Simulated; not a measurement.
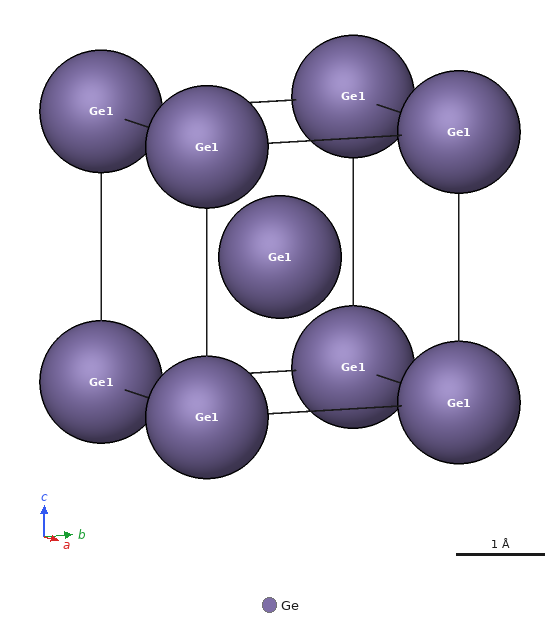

Fig. 1: The structure as given in the input (spheres-only view of the cell 2 times as large as that of the calculation, set on its symmetry axes, seen slightly off an axis; atoms are numbered from 1 in the order of the input).

**Ge: geometry relaxation**

The run: geometry relaxation of Ge (Im-3m, 1 atom in the cell). Method and program: DFT, PBE, PAW with the program's default frozen-core files, scalar-relativistic, no spin polarisation.

The structure was built on a prototype by a generator; it need not be a known phase. Its volume is 0.80 times that of the source entry. It belongs to a series of runs on one base structure; here: bcc relaxed under pressure, PAW files. Figures and captions count atoms from 1; the log counts them from 0 in places.

The input
```yaml
crystal:
  lattice:
    - [-1.5663039241, 1.5663039241, 1.5663039241]
    - [1.5663039241, -1.5663039241, 1.5663039241]
    - [1.5663039241, 1.5663039241, -1.5663039241]
  atoms:
    - { symbol: Ge, position: [0.0, 0.0, 0.0] }
kpoints:
  mp_grid: { grid: [17, 17, 17] }
scf:
  occupations: { method: fermi_dirac, width: 0.05 }
hamiltonian:
  xc: pbe
  pseudopotentials: { kind: paw }
output:
  forces: true
  stress: true
  eigenvalues: true
relax:
  f_tol: 0.005
  max_steps: 40
  cell: { p_target: 24.0, stress_tol: 0.03 }
```

Launch command:
```bash
dft run input.yaml --threads 1 --pin off --max-ram 3584MiB --backend cpu --events-out ev --progress --plain --runs-dir out
```

The program's output
```
Engine: dft, aarch64-unknown-linux-gnu
Pseudopotentials: kind: paw
Pseudopotential: Ge, paw, valence charge 14, recommended cutoff 420 eV (normal), Ge.paw
Functional definition: PBE
  parameter kappa = 0.804
  parameter beta = 0.06672455060314922
  exchange = pbe_x(kappa = kappa, mu = beta*pi^2/3)
  correlation = pbe_c(beta = beta)
Crystal: 1 atoms, lattice volume = 15.371 Å³
Basis set: ecut = 420 eV, 321 PW (Γ), exchange–correlation on 40×40×40 points (8 copies of the dense FFT grid, shifted against one another)
Bands: 11, of which v1, the nominal top of the filled ones, is band 7 counted from 1 (6 counted from 0)
Symmetry: 48 space group operations
Space group: Im-3m (ITA 229), of the structure as read, at distance tolerance 2.5e-5 Å
k-points: 165 of 4913
Non-local potential: Ge, projectors of the file, l = 0: 2, l = 1: 2, l = 2: 3, l = 3: 1
PAW form: soft (Blöchl's): semilocal exchange-correlation on the pseudo side does not see the compensation charge
PAW one-centre angular grid: Ge, 590 points (default); XC on 64 Gauss nodes
Initial density: superposition of atomic densities (neutral atoms: chi_scale 0, normalization atom), corrected by the library's trained network
Initial wavefunctions: pseudopotential atomic-orbital guess
Functional: x = pbe(κ = 0.804, μ = 0.2195149727645171), c = pbe(β = 0.06672455060314922)
SCF iter   1: F=—  HF=-4294.417000 eV  |F-HF|=—  |Δ(HF+E_count)|=         —  Δρ=9.55e-4  dr2=2.35e-5  ethr=1.77e-3  ⟨swp⟩=5.2  Hψ=9883  notcnv=0
preconditioner: auto → none  [metal: Δε(μ)=0.096 eV  Ē_g=28.485 eV  σ=0.050 eV  W_gap=0.38  n_scr=0 (ndim 8)  ℏωp=35.4 eV  f_vac=0.000  D(μ)=0.16/eV (n_scr^D=0)]
SCF iter   2: F=—  HF=-4294.416950 eV  |F-HF|=—  |Δ(HF+E_count)|=   5.02e-5  Δρ=5.20e-4  dr2=1.44e-5  ethr=1.68e-7  ⟨swp⟩=2.0  Hψ=4293  notcnv=0
SCF iter   3: F=—  HF=-4294.416963 eV  |F-HF|=—  |Δ(HF+E_count)|=   1.32e-5  Δρ=2.89e-4  dr2=2.69e-6  ethr=1.03e-7  ⟨swp⟩=2.0  Hψ=2926  notcnv=0
SCF iter   4: F=—  HF=-4294.416976 eV  |F-HF|=—  |Δ(HF+E_count)|=   1.33e-5  Δρ=6.20e-5  dr2=3.43e-7  ethr=1.92e-8  ⟨swp⟩=2.0  Hψ=2738  notcnv=0
iter 5 did not close the SCF: its close was put off for the readings that it lacked (scf_convergence_deferred on its scf_iter line)
SCF iter   5: F=-4294.416976 eV  HF=-4294.416976 eV  |F-HF|=2.76e-8  |Δ(HF+E_count)|=   3.45e-7  Δρ=1.04e-5  dr2=9.00e-9  ethr=2.45e-9  ⟨swp⟩=2.0  Hψ=2929  notcnv=0
SCF iter   6: F=-4294.416976 eV  HF=-4294.416976 eV  |F-HF|=3.37e-9  |Δ(HF+E_count)|=   1.12e-8  Δρ=3.82e-6  dr2=1.18e-9  ethr=6.43e-11  ⟨swp⟩=2.3  Hψ=5839  notcnv=0
SCF 1 converged in 6 iterations: F = -4294.416976 eV  dr2 = 1.18e-9
  greatest PAW one-centre occupation: 0.998 electrons in one spin orbital (limit 2), on the Ge atom at site 0 (counted from 0), in its partial waves of l = 2
relax step   1: F+E_penalty+E_count = -4294.41697561 eV  Δ(F+E_penalty+E_count) = +0.000e0 eV  max|allowed force component| = 0.000e0 eV/Å  Δτ_max = 0.0000 Å  P = +24.214 GPa  Ω = 15.371 Å³  (6 SCF iters, dr2 threshold 1.00e-7 eV, accepted)
Crystal: 1 atoms, lattice volume = 15.405 Å³
Initial density: handed on by an earlier stage of this run
Initial wavefunctions: those handed on with the density
iter 1 solved again at ethr=1.62e-9 eV; its pass at ethr=3.10e-3 eV (dr2=2.26e-7 eV) is discarded
SCF iter   1: F=—  HF=-4294.422087 eV  |F-HF|=—  |Δ(HF+E_count)|=         —  Δρ=5.74e-5  dr2=2.67e-7  ethr=1.62e-9  ⟨swp⟩=2.0  Hψ=13716  notcnv=0
preconditioner: auto → none  [metal: Δε(μ)=0.106 eV  Ē_g=28.473 eV  σ=0.050 eV  W_gap=0.43  n_scr=0 (ndim 8)  ℏωp=35.4 eV  f_vac=0.000  D(μ)=0.15/eV (n_scr^D=0)]
SCF iter   2: F=-4294.422083 eV  HF=-4294.422083 eV  |F-HF|=4.66e-8  |Δ(HF+E_count)|=   3.95e-6  Δρ=2.90e-5  dr2=5.49e-8  ethr=7.14e-10  ⟨swp⟩=2.1  Hψ=6018  notcnv=0
SCF 2 converged in 2 iterations: F = -4294.422083 eV  dr2 = 5.49e-8
relax step   2: F+E_penalty+E_count = -4294.42208335 eV  Δ(F+E_penalty+E_count) = -5.108e-3 eV  max|allowed force component| = 0.000e0 eV/Å  Δτ_max = 0.0000 Å  P = +23.852 GPa  Ω = 15.405 Å³  energy of the carried Pulay correction = -9.023e-6 eV  (2 SCF iters, dr2 threshold 1.00e-7 eV, accepted)
Crystal: 1 atoms, lattice volume = 15.391 Å³
iter 1 solved again at ethr=3.05e-11 eV; its pass at ethr=3.10e-3 eV (dr2=4.27e-9 eV) is discarded
SCF iter   1: F=—  HF=-4294.420010 eV  |F-HF|=—  |Δ(HF+E_count)|=         —  Δρ=8.57e-6  dr2=4.05e-9  ethr=3.05e-11  ⟨swp⟩=3.6  Hψ=14817  notcnv=0
preconditioner: auto → none  [metal: Δε(μ)=0.102 eV  Ē_g=28.478 eV  σ=0.050 eV  W_gap=0.41  n_scr=0 (ndim 8)  ℏωp=35.4 eV  f_vac=0.000  D(μ)=0.15/eV (n_scr^D=0)]
SCF iter   2: F=-4294.420006 eV  HF=-4294.420006 eV  |F-HF|=8.90e-10  |Δ(HF+E_count)|=   4.05e-6  Δρ=3.09e-6  dr2=5.18e-10  ethr=2.89e-11  ⟨swp⟩=3.0  Hψ=4777  notcnv=0
SCF 3 converged in 2 iterations: F = -4294.420006 eV  dr2 = 5.18e-10
relax step   3: F+E_penalty+E_count = -4294.42000574 eV  Δ(F+E_penalty+E_count) = +2.078e-3 eV  max|allowed force component| = 0.000e0 eV/Å  Δτ_max = 0.0000 Å  P = +24.000 GPa  Ω = 15.391 Å³  energy of the carried Pulay correction = -5.339e-6 eV  (2 SCF iters, dr2 threshold 5.44e-8 eV, accepted)
Initial wavefunctions: pseudopotential atomic-orbital guess (no wavefunctions were taken with the density)
iter 1 solved again at ethr=3.04e-8 eV; its pass at ethr=3.10e-3 eV (dr2=4.25e-6 eV) is discarded
SCF iter   1: F=—  HF=-4294.420017 eV  |F-HF|=—  |Δ(HF+E_count)|=         —  Δρ=3.19e-6  dr2=5.15e-10  ethr=3.04e-8  ⟨swp⟩=3.0  Hψ=14591  notcnv=0
preconditioner: auto → none  [metal: Δε(μ)=0.102 eV  Ē_g=28.479 eV  σ=0.050 eV  W_gap=0.41  n_scr=0 (ndim 8)  ℏωp=35.4 eV  f_vac=0.000  D(μ)=0.15/eV (n_scr^D=0)]
SCF iter   2: F=—  HF=-4294.420012 eV  |F-HF|=—  |Δ(HF+E_count)|=   4.65e-6  Δρ=1.54e-6  dr2=1.45e-10  ethr=3.68e-12  ⟨swp⟩=2.2  Hψ=2921  notcnv=0
SCF iter   3: F=—  HF=-4294.420012 eV  |F-HF|=—  |Δ(HF+E_count)|=  1.73e-10  Δρ=5.66e-7  dr2=1.86e-11  ethr=1.04e-12  ⟨swp⟩=2.0  Hψ=2718  notcnv=0
SCF iter   4: F=-4294.420012 eV  HF=-4294.420012 eV  |F-HF|=1.82e-12  |Δ(HF+E_count)|=  3.64e-12  Δρ=6.03e-8  dr2=5.01e-13  ethr=1.00e-12  ⟨swp⟩=4.2  Hψ=5979  notcnv=0
SCF 4 converged in 4 iterations: F = -4294.420012 eV  dr2 = 5.01e-13
relax step   4: F+E_penalty+E_count = -4294.42001231 eV  Δ(F+E_penalty+E_count) = -6.569e-6 eV  max|allowed force component| = 0.000e0 eV/Å  Δτ_max = 0.0000 Å  P = +24.000 GPa  Ω = 15.391 Å³  stress off target by 9.68e-5 GPa  SCF on the basis re-selected at this cell (its energy is not comparable with the rows above)  (4 SCF iters)
```

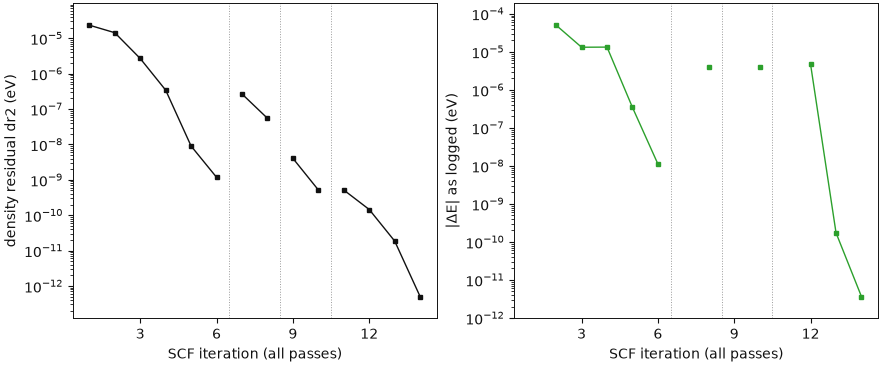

Fig. 2: Convergence of the self-consistent field: density residual dr2 and size of the energy change against the SCF iteration. The dotted lines part the SCF passes of the relaxation: geometry steps, rejected trials and re-solves on a re-selected basis. The passes take 6, 2, 2 and 4 iterations.

```
basis re-selected at this cell: Δ(F+E_penalty+E_count) = -6.569e-6 eV, ΔP = -0.000 GPa vs the last step (what re-selecting the basis moved, of the pressure what is left beyond the Pulay correction that the steps carried, after the strain that the cell walked since its last selection, with what the two solves' SCF thresholds leave and, on support functions, any second-order correction that the steps lacked; it is no measure of the basis error at this ecutwfc). This SCF's stress stands 9.68e-5 GPa from its target on what of the cell is left free (relax.cell.stress_tol is 3.00e-2 GPa) and its largest allowed force component is 0.00e0 eV/Å (relax.f_tol is 5.00e-3 eV/Å): within both
SCF converged after 4 iterations
Free energy (F): -4294.420012 eV
Harris-Foulkes:  -4294.420012 eV  (|F-HF|=1.82e-12)
Internal energy: -4294.418492 eV  (E = F + TS)
E sigma→0 (E₀):  -4294.419252 eV
Entropy (-TS):   -0.001520 eV (-1.520 meV/atom)
Fermi energy:    14.438404 eV
--- Per-component energies (eV) ---
  E_band       = -69.251112
  E_kinetic    = 113.603425
  E_local      = -1958.031480  (includes V_loc(G=0)·N_el)
  E_nonlocal   = 416.355644
  E_hartree    = 866.481541
  E_xc         = -77.243558
  E_vxc        = -66.755909  (∫ρ·V_xc dr)
  E_paw        = -2016.913104  (= ΣΔE_a)
  E_vpaw       = -307.386371  (= ΣTr[D̂ρ^β])
  E_aug_tail   = 0.000456  (compensation charges beyond the density's cutoff)
  E_ewald      = -1638.671417
  E_smearing   = -0.001520  (= −TS)
  E_closure    = -0.000000  (closes the sum)
  Σ components = -4294.420012   (vs F -4294.420012, Δ=0.00e0)
--- Forces (eV/Å), atoms counted from 1 ---
  atom   1  Ge    -0.00000000    -0.00000000    -0.00000000
  max |Σ_I F_I| component: 6.98e-32 eV/Å
--- Stress (GPa, compression-positive) ---
       23.999903      -0.000000       0.000000
        0.000000      23.999903      -0.000000
       -0.000000       0.000000      23.999903
  P = ⅓ Tr σ = 23.9999 GPa (239.999 kbar)
--- Band table (eV; the first three rows and the last of 165) ---
  k-point 0: bands = ["-10.4123", "-10.4123", "-10.4123", "-10.2593", "-10.2593", "-0.5650", "25.9940", "25.9940", "25.9940", "30.9447", "30.9447"]
  k-point 1: bands = ["-10.4143", "-10.4101", "-10.4042", "-10.2614", "-10.2594", "-0.4579", "25.0097", "25.4557", "25.8379", "30.0214", "30.1309"]
  k-point 2: bands = ["-10.4201", "-10.4044", "-10.3808", "-10.2671", "-10.2598", "-0.1360", "22.7583", "24.3488", "25.3926", "28.7655", "28.8933"]
  k-point 164: bands = ["-10.4601", "-10.4583", "-10.1911", "-10.1911", "-10.1903", "12.4481", "13.8456", "13.8456", "14.4288", "18.6833", "19.1257"]
--- Relaxed structure (3 steps of the walk, 3 accepted, 1 SCFs on fresh bases) ---
  F+E_penalty+E_count = -4294.42001231 eV   max|allowed force component| = 0.000e0 eV/Å   (the final SCF, on the basis selected at the relaxed cell)
  cell:  # Å, volume = 15.3907 Å³
    - [-1.5669888885516083, 1.5669888885516083, 1.5669888885516083]
    - [1.5669888885516083, -1.5669888885516083, 1.5669888885516083]
    - [1.5669888885516083, 1.5669888885516083, -1.5669888885516083]
  atoms:
    - { symbol: Ge, position: [0.0, 0.0, 0.0] }
```

Trajectory as extended XYZ (Å, eV, eV/Å), 4 frames, from step=1 to step=4
```
1
Lattice="-1.5663 1.5663 1.5663 1.5663 -1.5663 1.5663 1.5663 1.5663 -1.5663" Properties=species:S:1:pos:R:3:forces:R:3 step=1 energy=-4294.41698 pressure_GPa=24.21
Ge    0.0000    0.0000    0.0000    0.0000   0.0000   0.0000
1
Lattice="-1.5675 1.5675 1.5675 1.5675 -1.5675 1.5675 1.5675 1.5675 -1.5675" Properties=species:S:1:pos:R:3:forces:R:3 step=2 energy=-4294.42208 pressure_GPa=23.85
Ge    0.0000    0.0000    0.0000    0.0000   0.0000   0.0000
1
Lattice="-1.5670 1.5670 1.5670 1.5670 -1.5670 1.5670 1.5670 1.5670 -1.5670" Properties=species:S:1:pos:R:3:forces:R:3 step=3 energy=-4294.42001 pressure_GPa=24.00
Ge    0.0000    0.0000    0.0000    0.0000   0.0000   0.0000
1
Lattice="-1.5670 1.5670 1.5670 1.5670 -1.5670 1.5670 1.5670 1.5670 -1.5670" Properties=species:S:1:pos:R:3:forces:R:3 step=4 energy=-4294.42001 pressure_GPa=24.00
Ge    0.0000    0.0000    0.0000    0.0000   0.0000   0.0000
```

Summary

- outcome: converged
- space group (tolerance 0.01 Å): Im-3m (229)
- electrons treated: 14
- free energy: −4294.4200 eV
- Fermi energy: 14.438 eV
- pressure: 24.00 GPa
- final volume: 15.39 Å³
- largest force (length of the vector) at the end: under 0.001 eV/Å
- final cell: a = 2.714 Å, b = 2.714 Å, c = 2.714 Å, α = 109.47°, β = 109.47°, γ = 109.47°
- hardware: 1 thread of Arm Neoverse V2, 24 GiB of memory available, shared host
- wall time: 5.8 s
- peak memory: 0.3 GiB

Remarks

The cell was relaxed to the target pressure of the input; what is minimised is then the enthalpy E + pV.
